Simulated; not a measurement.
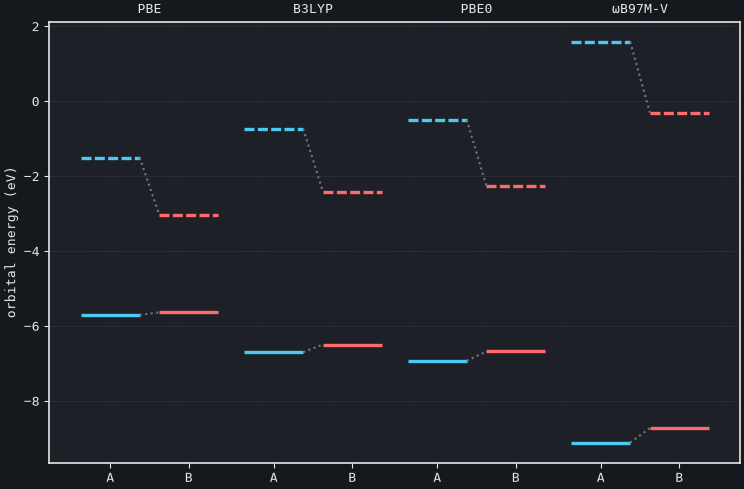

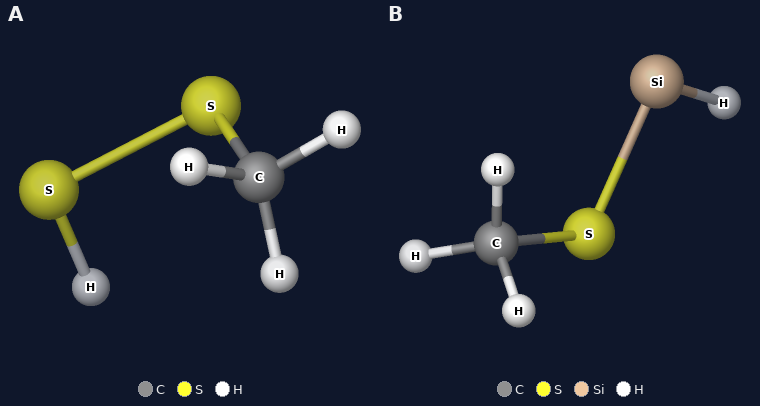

One change: A, CH₄S₂ (SMILES CSS), becomes B, CH₄SSi (SMILES CS[SiH]). SH on S is replaced by SiH. HOMO (solid) and LUMO (dashed) computed in def2-TZVPP at PBE0-D4/def2-TZVP geometries, both minima by their frequencies, gas phase. Empty levels above zero depend strongly on the basis.

### What does the change do to HOMO and LUMO?

PBE: the HOMO rises by 0.07 eV, the LUMO falls by 1.53 eV, and the separation goes from 4.20 to 2.60 eV. B3LYP: the HOMO rises by 0.20 eV, the LUMO falls by 1.67 eV, and the separation goes from 5.96 to 4.08 eV. PBE0: the HOMO rises by 0.25 eV, the LUMO falls by 1.76 eV, and the separation goes from 6.43 to 4.42 eV. ωB97M-V: the HOMO rises by 0.39 eV, the LUMO falls by 1.89 eV, and the separation goes from 10.70 to 8.42 eV.

### Do the functionals agree on the effect?

They agree on the direction for both levels; the HOMO shift lies between 0.07 and 0.39 eV and the LUMO shift between −1.89 and −1.53 eV, while the separations themselves differ by up to 6.5 eV between functionals.
